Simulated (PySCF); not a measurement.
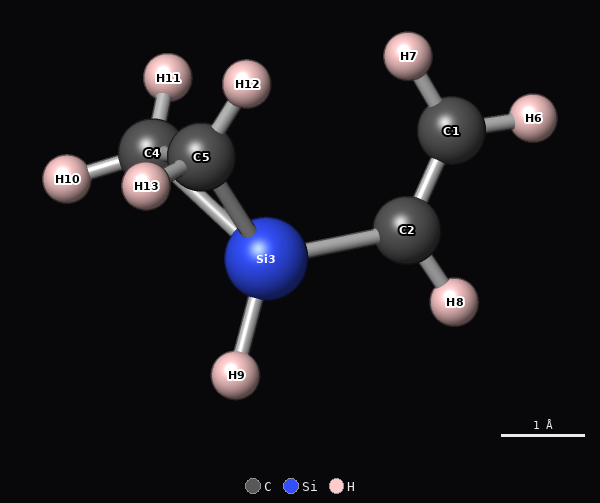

Fig. 1: The input geometry (ball-and-stick view, seen at a tilt; atoms are numbered from 1 in the order of the input).

## Single-point calculation of C4H8Si

The run: single-point calculation of C4H8Si. Method and program: CCSD/3-21G, RHF (PySCF 2.14.0).

The geometry comes from this level: GFN2-xTB.

### Input (calc.py)
```python
from pyscf import gto, cc

mol = gto.Mole()
mol.atom = '''
C        0.009360       1.400480       1.697450
C       -0.877080       1.262790       0.721310
Si      -0.747980       0.037690      -0.685100
C        0.136740      -1.604680      -0.405330
C        0.944500      -0.592580      -1.228060
H       -0.109730       2.121810       2.491300
H        0.900630       0.794990       1.744280
H       -1.753370       1.899910       0.723540
H       -1.816350       0.091260      -1.672310
H       -0.182170      -2.492470      -0.932650
H        0.534840      -1.846710       0.570270
H        1.844100      -0.213520      -0.763500
H        1.116520      -0.858970      -2.261200
'''
mol.charge = 0
mol.spin = 0
mol.verbose = 3
mol.basis = '3-21g'
mol.max_memory = 1860
mol.build()

hf = mol.RHF()
hf.conv_tol = 1e-10
hf.kernel()
if not hf.converged:
    hf = hf.newton().run(hf.mo_coeff, hf.mo_occ)

mycc = cc.CCSD(hf, frozen=9)
mycc.kernel()
energy = mycc.e_tot
print('Final energy', energy)
dip = hf.dip_moment()
pop, q = hf.mulliken_pop()
```

Hardware: 1 thread of Intel Xeon @ 2.50GHz (Skylake/Cascade Lake), 189 GiB of memory available, shared host.

Launched with:
```bash
OMP_NUM_THREADS=1 python calc.py
```

### Output
```
converged SCF energy = -442.599917950105
E(CCSD) = -443.0656514809892  E_corr = -0.4657335308838864
Final energy -443.06565148098923
Dipole moment(X, Y, Z, Debye): -0.16433,  0.61291,  0.57596
 ** Mulliken pop  **
pop of  0 C 1s            1.98731
pop of  0 C 2s            0.39847
pop of  0 C 3s            0.96140
pop of  0 C 2px           0.55102
pop of  0 C 2py           0.48167
pop of  0 C 2pz           0.54484
pop of  0 C 3px           0.46040
pop of  0 C 3py           0.55870
pop of  0 C 3pz           0.43738
pop of  1 C 1s            1.98807
pop of  1 C 2s            0.37213
pop of  1 C 3s            1.06218
pop of  1 C 2px           0.54510
pop of  1 C 2py           0.47900
pop of  1 C 2pz           0.53753
pop of  1 C 3px           0.51476
pop of  1 C 3py           0.66126
pop of  1 C 3pz           0.55811
pop of  2 Si 1s           1.99854
pop of  2 Si 2s           1.97181
pop of  2 Si 3s           0.66808
pop of  2 Si 4s           0.27200
pop of  2 Si 2px          1.95572
pop of  2 Si 2py          1.95554
pop of  2 Si 2pz          1.95589
pop of  2 Si 3px          0.51144
pop of  2 Si 3py          0.48602
pop of  2 Si 3pz          0.50696
pop of  2 Si 4px          0.11124
pop of  2 Si 4py          0.12116
pop of  2 Si 4pz          0.12432
pop of  3 C 1s            1.98820
pop of  3 C 2s            0.33592
pop of  3 C 3s            1.17459
pop of  3 C 2px           0.51820
pop of  3 C 2py           0.52484
pop of  3 C 2pz           0.54271
pop of  3 C 3px           0.62280
pop of  3 C 3py           0.55330
pop of  3 C 3pz           0.55530
pop of  4 C 1s            1.98821
pop of  4 C 2s            0.33591
pop of  4 C 3s            1.17477
pop of  4 C 2px           0.52429
pop of  4 C 2py           0.51878
pop of  4 C 2pz           0.54274
pop of  4 C 3px           0.59933
pop of  4 C 3py           0.57192
pop of  4 C 3pz           0.56081
pop of  5 H 1s            0.47537
pop of  5 H 2s            0.30407
pop of  6 H 1s            0.47809
pop of  6 H 2s            0.31303
pop of  7 H 1s            0.46787
pop of  7 H 2s            0.30632
pop of  8 H 1s            0.43271
pop of  8 H 2s            0.76399
pop of  9 H 1s            0.46376
pop of  9 H 2s            0.30693
pop of  10 H 1s           0.46281
pop of  10 H 2s           0.31064
pop of  11 H 1s           0.46289
pop of  11 H 2s           0.31090
pop of  12 H 1s           0.46367
pop of  12 H 2s           0.30632
 ** Mulliken atomic charges  **
charge of    0C =     -0.38118
charge of    1C =     -0.71814
charge of    2Si =      1.36130
charge of    3C =     -0.81587
charge of    4C =     -0.81675
charge of    5H =      0.22056
charge of    6H =      0.20888
charge of    7H =      0.22581
charge of    8H =     -0.19670
charge of    9H =      0.22931
charge of   10H =      0.22656
charge of   11H =      0.22621
charge of   12H =      0.23000
```

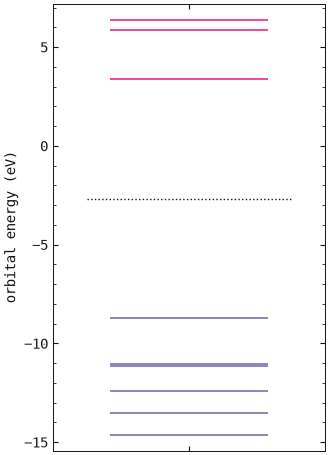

Fig. 2: Orbital energies near the frontier (SCF reference); the dotted line parts filled from empty levels, and levels within 0.02 eV of each other stand side by side. Highest filled −8.74 eV, lowest empty 3.41 eV, 12.15 eV apart.

### Key numbers

```csv
quantity,value
outcome,converged
total energy,−443.065651 hartree
SCF energy,−442.599918 hartree
correlation energy,−0.465734 hartree
basis functions,65
T1 diagnostic,0.010
HOMO of the SCF reference,−8.74 eV
LUMO of the SCF reference,3.41 eV
wall time,16 s (CPU time 8.8 s; the host was busy)
peak memory,0.23 GiB
```
